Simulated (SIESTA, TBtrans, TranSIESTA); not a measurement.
# Green-function transport: 2 layers of graphene between Ni(111) leads, 3.2 Å off each face, part 4 of 4

How much does the conductance of 2 layers of graphene between Ni(111) leads, 3.2 Å off each face change when one lead's moments are turned? The current runs along the third cell vector; the first and last atoms are layers of the leads.

SIESTA 5.4.2, TranSIESTA 5.4.2 and TBtrans 5.4.2; LDA, numerical atomic orbitals (SZP), PseudoDojo norm-conserving files converted to PSML; Green functions with half-infinite leads (the session's first sound run).

So far, conductance (G₀): step 4 (transmission at zero bias, case parallel) 0.0107.

### 6. Self-consistent junction, 0 V, case antiparallel

This step: LDA, numerical atomic orbitals (SZP), PseudoDojo norm-conserving files converted to PSML; open system by non-equilibrium Green functions (TranSIESTA 5.4.2).

System of this step: 2 layers of graphene between Ni(111) leads, 3.2 Å off each face, antiparallel. The cell holds 24 atoms: 20 Ni and 4 C. Its edges and angles: a = 2.489 Å, b = 2.489 Å, c = 48.343 Å, α = 90.0°, β = 90.0°, γ = 60.0°. Regions: left electrode layer, 6 atoms (6 Ni); scattering region, 12 atoms (8 Ni and 4 C); right electrode layer, 6 atoms (6 Ni). The structure's axis is c.

Changed here: antiparallel.

Contents of DEV.fdf:

```
SystemLabel DEV
NumberOfAtoms 24
NumberOfSpecies 2
%block ChemicalSpeciesLabel
  1 28 Ni
  2 6 C
%endblock ChemicalSpeciesLabel
LatticeConstant 1.0 Ang
%block LatticeVectors
  2.489016 0.000000 0.000000
  1.244508 2.155551 0.000000
  0.000000 0.000000 48.343186
%endblock LatticeVectors
AtomicCoordinatesFormat Ang
%block AtomicCoordinatesAndAtomicSpecies
  0.000000 0.000000 1.016136 1
  1.244508 0.718517 3.048409 1
  2.489016 1.437034 5.080682 1
  0.000000 0.000000 7.112955 1
  1.244508 0.718517 9.145228 1
  2.489016 1.437034 11.177501 1
  0.000000 0.000000 13.209774 1
  1.244508 0.718517 15.242047 1
  2.489016 1.437034 17.274320 1
  2.489016 1.437034 20.474320 2
  0.000000 0.000000 20.474320 2
  1.244508 0.718517 23.804320 2
  2.489016 1.437034 23.804320 2
  1.244508 0.718517 27.004320 1
  2.489016 1.437034 29.036593 1
  0.000000 0.000000 31.068866 1
  1.244508 0.718517 33.101139 1
  2.489016 1.437034 35.133412 1
  0.000000 0.000000 37.165685 1
  1.244508 0.718517 39.197958 1
  2.489016 1.437034 41.230231 1
  0.000000 0.000000 43.262504 1
  1.244508 0.718517 45.294777 1
  2.489016 1.437034 47.327050 1
%endblock AtomicCoordinatesAndAtomicSpecies
%block DM.InitSpin
  1 0.70
  2 0.70
  3 0.70
  4 0.70
  5 0.70
  6 0.70
  7 0.70
  8 0.70
  9 0.70
  14 -0.70
  15 -0.70
  16 -0.70
  17 -0.70
  18 -0.70
  19 -0.70
  20 -0.70
  21 -0.70
  22 -0.70
  23 -0.70
  24 -0.70
%endblock DM.InitSpin
XC.Functional LDA
XC.Authors PW92
PAO.BasisSize SZP
PAO.EnergyShift 0.01 Ry
PAO.SplitNorm 0.15
Mesh.Cutoff 300 Ry
ElectronicTemperature 300 K
Spin polarized
MaxSCFIterations 200
SCF.MustConverge true
SCF.DM.Tolerance 0.002
SCF.H.Tolerance 0.03 eV
TS.SCF.DM.Tolerance 0.0001
TS.SCF.H.Tolerance 2.205e-04 Ry
SCF.Mixer.Method Pulay
SCF.Mixer.Weight 0.05
SCF.Mixer.History 10
WriteMullikenPop 1
%block kgrid.MonkhorstPack
  10 0 0 0.0
  0 10 0 0.0
  0 0 2 0.0
%endblock kgrid.MonkhorstPack
%block TS.Elecs
  Left
  Right
%endblock TS.Elecs
%block TS.Elec.Left
  HS ELEC.TSHS
  DM-init bulk
  chemical-potential Left
  semi-inf-direction -A3
  electrode-position 1
  bulk true
  Eta 0.0001 eV
  Out-of-core true
  tbt.Out-of-core false
%endblock TS.Elec.Left
%block TS.Elec.Right
  HS ELECR.TSHS
  DM-init bulk
  chemical-potential Right
  semi-inf-direction +A3
  electrode-position end -1
  bulk true
  Eta 0.0001 eV
  Out-of-core true
  tbt.Out-of-core false
%endblock TS.Elec.Right
%block TS.ChemPots
  Left
  Right
%endblock TS.ChemPots
%block TS.ChemPot.Left
  mu V/2
  contour.eq
    begin
      C-Left
      T-Left
    end
%endblock TS.ChemPot.Left
%block TS.Contour.C-Left
  part circle
  from -130.0 eV + V/2 to -10 kT + V/2
  points 40
  method g-legendre
%endblock TS.Contour.C-Left
%block TS.Contour.T-Left
  part tail
  from prev to inf
  points 10
  method g-fermi
%endblock TS.Contour.T-Left
%block TS.ChemPot.Right
  mu -V/2
  contour.eq
    begin
      C-Right
      T-Right
    end
%endblock TS.ChemPot.Right
%block TS.Contour.C-Right
  part circle
  from -130.0 eV - V/2 to -10 kT - V/2
  points 40
  method g-legendre
%endblock TS.Contour.C-Right
%block TS.Contour.T-Right
  part tail
  from prev to inf
  points 10
  method g-fermi
%endblock TS.Contour.T-Right
TS.Elecs.Neglect.Principal true
TS.Contours.Eq.Pole 2.5 eV
%block TS.Contours.nEq
  neq
%endblock TS.Contours.nEq
%block TS.Contour.nEq.neq
  part line
  from -|V|/2 - 5 kT to |V|/2 + 5 kT
  delta 0.02 eV
  method mid-rule
%endblock TS.Contour.nEq.neq
Diag.ParallelOverK true
SaveElectrostaticPotential true
DM.UseSaveDM true
SolutionMethod transiesta
TS.Voltage 0 eV
TS.SCF.dQ.Converge false
TS.Contours.nEq.Eta 0.005 eV
```

The run is started by

```console
$ OMP_NUM_THREADS=1 mpirun -n 4 siesta DEV.fdf > antiparallel.scf0.out
```

What it wrote:

```text
[...]
initatomlists: Number of atoms, orbitals, and projectors:     24   296   392
siesta: k-grid: Number of k-points = 116
ts: Voltage                                         =    0.0000 Volts
Attempting to read DM, EDM from TSDE file... Failed...
Attempting to read DM from file... Failed...
InitMesh: MESH = 24 x 24 x 512 = 294912
[...]
iscf     Eharris(eV)        E_KS(eV)     FreeEng(eV)     dDmax    Ef(eV) dHmax(eV)
[...]
ts-scf:   17  -108983.271649  -108983.269889  -108983.269889  0.000036 -4.002376  0.010089
[...]
ts-scf:   19  -108983.271890  -108983.271152  -108983.271152  0.000020 -4.002376  0.004284
ts-q:   159.800   107.795     0.200   107.795     0.203 -0.208E-02 -0.140E+01
ts-scf:   20  -108983.271049  -108983.271096  -108983.271096  0.000007 -4.002376  0.002558
[...]
SCF Convergence by DM+H criterion
max |DM_out - DM_in|         :     0.0000074559
max |H_out - H_in|      (eV) :     0.0025579101
     Q(TS) - Q(dev)          :    -0.0020824124
SCF cycle converged after 20 iterations
Total charge                  [Q]  :    187.29650    188.70142    375.99792
Excess charge                [dQ]  : -2.08241E-03
siesta:         Total =  -91859.864321
siesta:         Fermi =      -4.002376
Job completed
```

Elapsed: 23 min, on 4 MPI ranks of Arm Neoverse V1, shared host; peak memory 0.91 GiB.

This step gave:

```
orbitals                         : 296
excess charge of the open region : -0.00208 e
```

The potential energy less E_F, planar mean oscillates, so the rows of the table below give means over windows of 2.08 Å about each position, cut where the curve ends. Its first 14 maxima inside the range that stand out by 2 % of the span (Å: eV): 2.1: -0.835, 4.1: -0.794, 6.1: -0.852, 8.2: -1.02, 10.2: -0.894, 12.3: -1.06, 14.2: -1.03, 16.3: -1.25, 19.1: 4.38, 22.1: 5.40, 25.3: 4.39, 28.0: -1.11, 30.0: -0.951, 32.1: -0.882. Its first 14 minima: 0.9: -27.5, 3.0: -28.1, 5.0: -27.5, 7.1: -28.1, 9.2: -28.2, 11.1: -28.1, 13.2: -28.3, 15.2: -28.1, 17.3: -28.4, 20.5: -27.5, 23.9: -26.7, 27.1: -27.2, 29.1: -28.1, 31.2: -27.3.

Electrostatic, planar mean. Potential energy less E_F, planar mean against z; means over each step:

```
z (Å)  potential energy less E_F, planar mean (eV)
 1.04                                        -11.4
 3.12                                        -11.4
 5.20                                        -11.4
 7.28                                        -11.4
 9.36                                        -11.5
11.44                                        -11.5
13.52                                        -11.5
15.60                                        -11.7
17.68                                        -10.0
19.76                                        -7.41
21.84                                         1.48
23.92                                        -10.3
26.00                                        -4.06
28.08                                        -12.2
30.16                                        -12.0
32.24                                        -12.0
34.32                                        -11.9
36.40                                        -11.9
38.48                                        -11.8
40.56                                        -11.7
42.64                                        -11.7
44.72                                        -11.7
46.80                                        -11.5
```

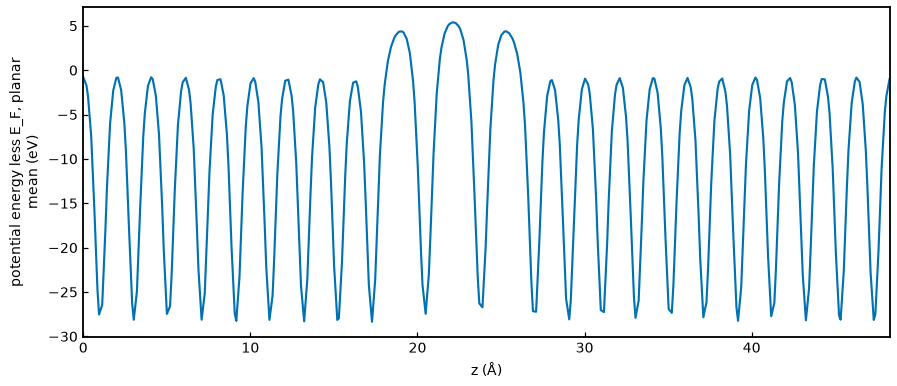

Potential energy less E_F, planar mean, plotted against z.

The open region is not held to a fixed charge; it ends 0.0021 electron under neutrality, which is small.

### 7. Transmission at zero bias, case antiparallel

This step: LDA, numerical atomic orbitals (SZP), PseudoDojo norm-conserving files converted to PSML; open system by non-equilibrium Green functions (TBtrans 5.4.2).

Contents of TBT.fdf:

```
TS.Voltage 0 eV
%block TBT.k
  20 0 0 0.0
  0 20 0 0.0
  0 0 1 0.0
%endblock TBT.k
%block TBT.Contour.line
  from -1.02 eV to 1.02 eV
  delta 0.04 eV
  method mid-rule
%endblock TBT.Contour.line
TBT.T.Bulk true
TBT.DOS.Gf true
TBT.T.Eig 0
TBT.Elecs.Eta 0.0001 eV
%include DEV.fdf
```

The run is started by

```console
$ OMP_NUM_THREADS=1 mpirun -n 4 tbtrans TBT.fdf > antiparallel.tbt0.out
```

What it wrote:

```text
[set-up: chosen lines alone; mixer, timer, moment and ruler lines and repeats of a warning are left out throughout]
                           *  WELCOME TO TBtrans  *
reinit: Reading from file TBT.fdf
reinit: System Label: DEV
tbt: Number of transport k-points = 202
tbt: Electronic temperature (reference)             =  300.0000 K
tbt: No applied bias
tbt:           >> Electrodes <<
tbt: >> Left
tbt:   Chemical shift                               =    0.000000 eV
tbt:   Electronic temperature                       =  300.000000 K
[...]
Left principal cell is perfect!
 Right principal cell is perfect!
Region (12): [A]-device
  [ 7 -- 18 ]
  [ 1 -- 6 ]
  [ 7 -- 9 ]
  [ 19 -- 24 ]
  [ 16 -- 18 ]
Region (6): [TRI] device region
tbt: [memory] sum of electrode and sparse: 5.461 MB
tbt: Estimated file size of DEV.TBT_UP.nc: 11.762 MB
[...]
Currents (ensure entire Fermi function window):
Left -> Right, V [V] / I [A]:  0.00000     V /  0.00000     A
Left -> Right, V [V] / P [W]:  0.00000     V /  0.00000     W
[...]
tbt: Estimated file size of DEV.TBT_DN.nc: 11.762 MB
[...]
Currents (ensure entire Fermi function window):
Left -> Right, V [V] / I [A]:  0.00000     V /  0.00000     A
Left -> Right, V [V] / P [W]:  0.00000     V /  0.00000     W
```

The job ended after 4 min (4 MPI ranks; peak memory 0.27 GiB).

This step gave:

```yaml
transmission_of_spin_up: 0.001142
transmission_of_spin_down: 0.001169
conductance: 0.001151 G₀
conductance_per_area: 1.66e12 S/m²
```

Each spin. Transmission against energy, zero at the Fermi level:

| energy (eV) | up | down |
| --- | --- | --- |
| -1.000 | 0.00269 | 0.00287 |
| -0.920 | 0.00235 | 0.00257 |
| -0.840 | 0.00554 | 0.00838 |
| -0.800 | 0.00470 | 0.00694 |
| -0.720 | 0.00314 | 0.00387 |
| -0.600 | 0.00380 | 0.00423 |
| -0.520 | 0.00187 | 0.00198 |
| -0.400 | 0.00506 | 0.00503 |
| -0.320 | 0.00272 | 0.00302 |
| -0.200 | 0.00159 | 0.00160 |
| -0.120 | 0.00134 | 0.00135 |
| 0.000 | 0.00114 | 0.00117 |
| 0.120 | 0.00104 | 0.00109 |
| 0.200 | 0.00115 | 0.00108 |
| 0.320 | 0.00107 | 0.00126 |
| 0.400 | 9.9e-4 | 0.00121 |
| 0.480 | 0.00111 | 0.00192 |
| 0.600 | 0.00236 | 0.00556 |
| 0.720 | 0.0117 | 0.0225 |
| 0.800 | 0.0293 | 0.0368 |
| 0.840 | 0.0327 | 0.0374 |
| 0.880 | 0.0269 | 0.0370 |
| 1.000 | 0.0354 | 0.0574 |

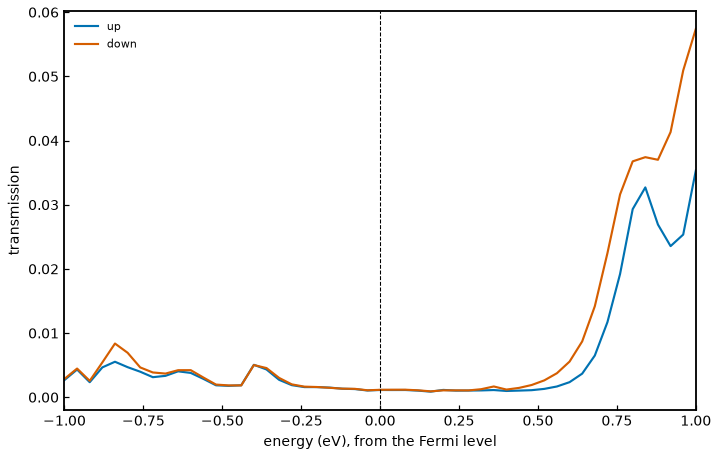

Transmission, plotted against energy.

The conductance is 0.00115 G0, 0.11 times that of the case parallel. Per area that is a resistance of 0.602 Ω µm².

### 8. Magnetoresistance

This step: magnetoresistance from the two alignments (SIESTA post-processed).

The two alignments give the magnetoresistance, (G parallel − G antiparallel) / G antiparallel.

Numbers from this step:

```
conductance, parallel     : 0.01075 G₀
conductance, antiparallel : 0.001151 G₀
magnetoresistance         : 833.7 %
```

### 9. Results

| Item | Value |
| --- | --- |
| conductance, parallel | 0.0107 G₀ |
| conductance, antiparallel | 0.00115 G₀ |
| magnetoresistance | 834 % |

Turning one lead's moments takes the conductance from 0.0107 to 0.00115 G0, a magnetoresistance of (0.01075 − 0.001151) / 0.001151 = 834 %. In the case parallel the junction passes 0.87 % of what the lead's channels allow. Its spin polarisation (up − down)/(up + down) at the Fermi level is -92 %, and it runs from -94 to -86 % within 0.08 eV. The geometry stands as built, unrelaxed; at zero bias the first case bears forces up to 0.58 eV/Å on atoms away from the electrode layers. In the case antiparallel T(E), summed over spins, doesn't run one way near the Fermi level; it lies from 0.0022 to 0.0026 within 0.08 eV. The transverse mesh and the energy step were not refined, so the conductance is not shown to be converged. TranSIESTA warns that the electrodes have fewer than the 20 k-points along the current that it recommends. The spacings between layers are typed values. Moments are collinear throughout. Of the session's 8 records, 1 is not shown: repeated electrode runs and relaxations, cycles of the same form as earlier ones, some side tests of settings, or summaries that rest on unsound runs.

[Logs are printed without paths, hosts, clocks, repeated set-up lines and the standing remarks that a program may print on its own settings, such as how far it seeks lower states.]

[Hosts, paths, dates, database ids (printed as entryN), source tags and the programs' standing remarks are cut or masked in the printed files.]

[The hand estimate by Mott's formula is printed only where it lies within 25 % of the full integral.]
